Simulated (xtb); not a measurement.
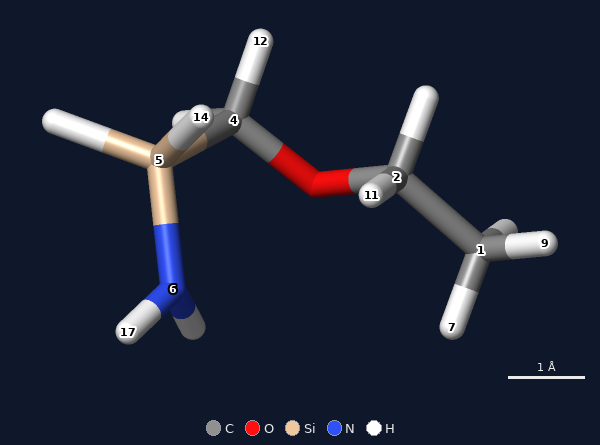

Fig. 1: The structure (stick view, seen at a tilt; atoms are numbered from 1 in the order of the input). Bond lengths as drawn: C–C 1.52 Å, C–H 1.09 to 1.10 Å, C–O 1.41 to 1.42 Å, C–Si 1.91 Å, H–N 1.01 Å, H–Si 1.47 Å and N–Si 1.72 Å.

**C3H11NOSi: frequency calculation (part 1 of 2)**

System: C3H11NOSi, SMILES CCOC[SiH2]N.
Method: GFN2-xTB (xtb 6.7.1 later snapshot).

The geometry was optimised with GFN2-xTB.

**Output**
```
* xtb version 6.7.1
   ID    Z sym.   atoms
    1    6 c      1, 2, 4
    2    8 o      3
    3   14 si     5
    4    7 n      6
    5    1 h      7-17

           -------------------------------------------------
          |                Calculation Setup                |
           -------------------------------------------------

          program call               : xtb coord --input xtb.inp --hess --gfn 2
          coordinate file            : coord
          omp threads                :                     1

           -------------------------------------------------
          |                 G F N 2 - x T B                 |
           -------------------------------------------------

      * Hamiltonian:
        H0-scaling (s, p, d)           1.850000    2.230000    2.230000
        zeta-weighting                 0.500000
      * Dispersion:
        s8                             2.700000
        a1                             0.520000
        a2                             5.000000
        s9                             5.000000
      * Repulsion:
        kExp                           1.500000    1.000000
        rExp                           1.000000
      * Coulomb:
        alpha                          2.000000
        third order                    shell-resolved
        anisotropic                    true
        a3                             3.000000
        a5                             4.000000
        cn-shift                       1.200000
        cn-exp                         4.000000
        max-rad                        5.000000

          ...................................................
          :                      SETUP                      :
          :.................................................:
          :  # basis functions                  41          :
          :  # atomic orbitals                  40          :
          :  # shells                           24          :
          :  # electrons                        38          :
          :  max. iterations                   250          :
          :  Hamiltonian                  GFN2-xTB          :
          :  restarted?                      false          :
          :  GBSA solvation                  false          :
          :  PC potential                    false          :
          :  electronic temp.          300.0000000     K    :
          :  accuracy                    1.0000000          :
          :  -> integral cutoff          0.2500000E+02      :
          :  -> integral neglect         0.1000000E-07      :
          :  -> SCF convergence          0.1000000E-05 Eh   :
          :  -> wf. convergence          0.1000000E-03 e    :
          :  Broyden damping             0.4000000          :
          :  net charge                          0          :
          :  unpaired electrons                  0          :
          ...................................................

 iter      E             dE          RMSdq      gap      omega  full diag
   1    -20.9049330 -0.209049E+02  0.534E+00    5.55       0.0  T
   2    -20.9747132 -0.697802E-01  0.298E+00    5.24       1.0  T
   3    -20.9759925 -0.127929E-02  0.155E+00    5.46       1.0  T
   4    -20.9768601 -0.867645E-03  0.592E-01    5.25       1.0  T
   5    -20.9779523 -0.109222E-02  0.363E-01    5.46       1.0  T
   6    -20.9782170 -0.264678E-03  0.122E-01    5.36       1.0  T
   7    -20.9782386 -0.215514E-04  0.474E-02    5.38       1.0  T
   8    -20.9782414 -0.285749E-05  0.153E-02    5.37       1.6  T
   9    -20.9782419 -0.468971E-06  0.485E-03    5.37       5.0  T
  10    -20.9782419 -0.219132E-07  0.912E-04    5.37      26.6  T
  11    -20.9782419 -0.702137E-09  0.522E-04    5.37      46.5  T

   *** convergence criteria satisfied after 11 iterations ***

         #    Occupation            Energy/Eh            Energy/eV
      -------------------------------------------------------------
         1        2.0000           -0.7258482             -19.7513
       ...           ...                  ...                  ...
        13        2.0000           -0.4559519             -12.4071
        14        2.0000           -0.4495921             -12.2340
        15        2.0000           -0.4416159             -12.0170
        16        2.0000           -0.4234232             -11.5219
        17        2.0000           -0.4202775             -11.4363
        18        2.0000           -0.3874388             -10.5427
        19        2.0000           -0.3637022              -9.8968 (HOMO)
        20                         -0.1663517              -4.5267 (LUMO)
        21                         -0.1541612              -4.1949
        22                         -0.1308078              -3.5595
        23                         -0.0361495              -0.9837
        24                         -0.0179932              -0.4896
       ...                                ...                  ...
        40                          0.7481454              20.3581
      -------------------------------------------------------------
                  HL-Gap            0.1973504 Eh            5.3702 eV
             Fermi-level           -0.2650269 Eh           -7.2117 eV

 SCC (total)                   0 d,  0 h,  0 min,  0.012 sec
 SCC setup                      ...        0 min,  0.000 sec (  1.189%)
 Dispersion                     ...        0 min,  0.000 sec (  0.743%)
 classical contributions        ...        0 min,  0.000 sec (  0.168%)
 integral evaluation            ...        0 min,  0.002 sec ( 12.600%)
 iterations                     ...        0 min,  0.006 sec ( 52.728%)
 molecular gradient             ...        0 min,  0.004 sec ( 31.786%)
 printout                       ...        0 min,  0.000 sec (  0.674%)

         :::::::::::::::::::::::::::::::::::::::::::::::::::::
         ::                     SUMMARY                     ::
         :::::::::::::::::::::::::::::::::::::::::::::::::::::
         :: total energy             -20.750423917911 Eh    ::
         :: gradient norm              0.000044037865 Eh/a0 ::
         :: HOMO-LUMO gap              5.370178726941 eV    ::
         ::.................................................::
         :: SCC energy               -20.978206325355 Eh    ::
         :: -> isotropic ES            0.042926626528 Eh    ::
         :: -> anisotropic ES          0.004470504110 Eh    ::
         :: -> anisotropic XC          0.003214280565 Eh    ::
         :: -> dispersion             -0.010427191812 Eh    ::
         :: repulsion energy           0.227782407444 Eh    ::
         :: add. restraining           0.000000000000 Eh    ::
         :: total charge              -0.000000000000 e     ::
         :::::::::::::::::::::::::::::::::::::::::::::::::::::

           -------------------------------------------------
          |                Numerical Hessian                |
           -------------------------------------------------
step length          :   0.00500
SCC accuracy         :  30.00000
Hessian scale factor :   1.00000
frozen atoms in %    :   0.00000    0
RMS gradient         :   0.00004
estimated CPU  time      0.01 min

writing file <hessian>, containing the non-mass-weighted Hessian matrix in atomic units (Eₕ/Bohr²).

 projected vibrational frequencies (cm⁻¹)
eigval :       -0.00    -0.00     0.00     0.00     0.00     0.00
eigval :       48.70    76.55   119.93   149.03   203.64   212.64
eigval :      271.02   307.72   428.98   459.36   526.46   570.68
eigval :      669.97   713.38   792.07   820.17   839.73   847.71
eigval :      906.53   921.27  1058.28  1109.50  1130.72  1153.63
eigval :     1244.35  1255.69  1300.80  1351.02  1399.86  1473.36
eigval :     1477.17  1495.23  1497.11  1510.81  2190.35  2232.67
eigval :     2821.76  2861.09  2869.52  2964.78  3042.32  3044.56
eigval :     3048.55  3469.51  3517.29
           -------------------------------------------------
          |                Property Printout                |
           -------------------------------------------------

    * Orbital Energies and Occupations

         #    Occupation            Energy/Eh            Energy/eV
      -------------------------------------------------------------
         1        2.0000           -0.7258460             -19.7513
       ...           ...                  ...                  ...
         7        2.0000           -0.5351836             -14.5631
         8        2.0000           -0.5184643             -14.1081
         9        2.0000           -0.5138056             -13.9814
        10        2.0000           -0.5103616             -13.8876
        11        2.0000           -0.4705877             -12.8053
        12        2.0000           -0.4631272             -12.6023
        13        2.0000           -0.4559521             -12.4071
        14        2.0000           -0.4495924             -12.2340
        15        2.0000           -0.4416166             -12.0170
        16        2.0000           -0.4234228             -11.5219
        17        2.0000           -0.4202779             -11.4363
        18        2.0000           -0.3874388             -10.5427
        19        2.0000           -0.3637023              -9.8968 (HOMO)
        20                         -0.1663506              -4.5266 (LUMO)
        21                         -0.1541591              -4.1949
        22                         -0.1308060              -3.5594
        23                         -0.0361471              -0.9836
        24                         -0.0179916              -0.4896
        25                          0.0649442               1.7672
        26                          0.0737946               2.0081
        27                          0.1258911               3.4257
        28                          0.1469507               3.9987
        29                          0.1623615               4.4181
        30                          0.1798152               4.8930
       ...                                ...                  ...
        40                          0.7481466              20.3581
      -------------------------------------------------------------
                  HL-Gap            0.1973517 Eh            5.3702 eV
             Fermi-level           -0.2650265 Eh           -7.2117 eV

     #   Z          covCN         q      C6AA      α(0)
     1   6          3.751    -0.110    22.659     6.788
     2   6          3.699     0.092    19.208     6.268
     3   8          1.703    -0.338    19.676     5.989
     4   6          3.597    -0.022    21.588     6.725
     5  14          3.529     0.457   100.666    19.358
     6   7          2.541    -0.390    30.120     8.151
     7   1          0.925     0.050     2.316     2.380
     8   1          0.925     0.052     2.296     2.370
     9   1          0.925     0.041     2.442     2.444
    10   1          0.923     0.009     2.910     2.668
    11   1          0.923     0.021     2.720     2.579
    12   1          0.923    -0.013     3.301     2.841
    13   1          0.924     0.022     2.704     2.571
    14   1          0.917    -0.091     5.255     3.585
    15   1          0.916    -0.102     5.625     3.709
    16   1          0.861     0.174     1.248     1.750
    17   1          0.861     0.148     1.416     1.864

 Mol. C6AA /au·bohr⁶  :       2678.355938
 Mol. C8AA /au·bohr⁸  :      70792.241298
 Mol. α(0) /au        :         82.041649

Wiberg/Mayer (AO) data.
largest (>0.10) Wiberg bond orders for each atom

 ---------------------------------------------------------------------------
     #   Z sym  total        # sym  WBO       # sym  WBO       # sym  WBO
 ---------------------------------------------------------------------------
     1   6      3.995 --     2      1.015     7      0.987     9      0.986
                             8      0.986
     2   6      3.960 --     1      1.015     3      0.990    10      0.968
                            11      0.966
     3   8      2.070 --     4      0.991     2      0.990
     4   6      3.911 --     3      0.991    12      0.987    13      0.986
                             5      0.832
     5  14      3.834 --     6      1.200    14      0.885    15      0.881
                             4      0.832
     6   7      3.231 --     5      1.200    17      0.970    16      0.956
     7   1      0.997 --     1      0.987
     8   1      0.997 --     1      0.986
     9   1      0.998 --     1      0.986
    10   1      1.000 --     2      0.968
    11   1      1.000 --     2      0.966
    12   1      1.000 --     4      0.987
    13   1      0.999 --     4      0.986
    14   1      0.992 --     5      0.885
    15   1      0.990 --     5      0.881
    16   1      0.970 --     6      0.956
    17   1      0.978 --     6      0.970
 ---------------------------------------------------------------------------

Topologies differ in total number of bonds
Writing topology from bond orders to xtbtopo.mol
```

Time and hardware: the xtb run behind this (17 atoms in its input) took 0.8 s of wall time on one thread of Arm Neoverse N1. Launch command: `xtb coord --input xtb.inp --hess --gfn 2 > out.txt 2> xtb.err`. The host was shared with other jobs.
